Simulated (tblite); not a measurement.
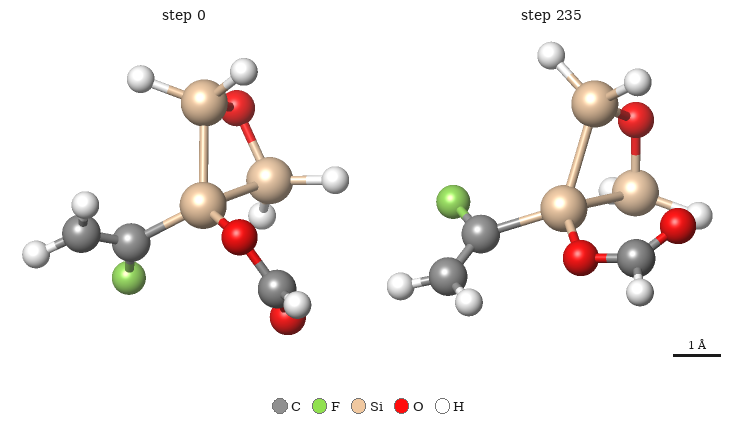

The structure of C₃H₇FO₃Si₃ before (left) and after (right) a relaxation, at one scale.

Style: ball-and-stick. Shown at a tilt.

Method: GFN2-xTB geometry optimisation, gas phase in tblite. 

What changed between the two?

The atom that moves furthest after the best rigid fit is an O atom (2.29 Å). By element the largest moves are O 2.29 Å, H 2.13 Å, F 1.91 Å, C 0.93 Å, Si 0.49 Å. Near-neighbour distances that change, for instance: Si–Si 2.218 → 2.362 Å, C–O 1.385 → 1.302 Å, O–Si 1.726 → 1.660 Å, C–O 1.258 → 1.198 Å. Among the angles between lasting bonds that change: C–Si–O 116.8° → 97.2°, Si–O–Si 100.3° → 117.1°, C–C–Si 116.8° → 130.0°. Among other motions, torsion angles change about O–Si by about 95°, C–Si by about 70°, O–Si by about 20°. After 235 geometry steps the energy has fallen by 1.603 eV.

Run time: the GFN2-xTB geometry optimisation behind this (17 atoms in its input) took 5 s on one thread of Arm Neoverse N1, with a peak memory of 0.18 GiB. The host was shared with other jobs, which can slow a run.
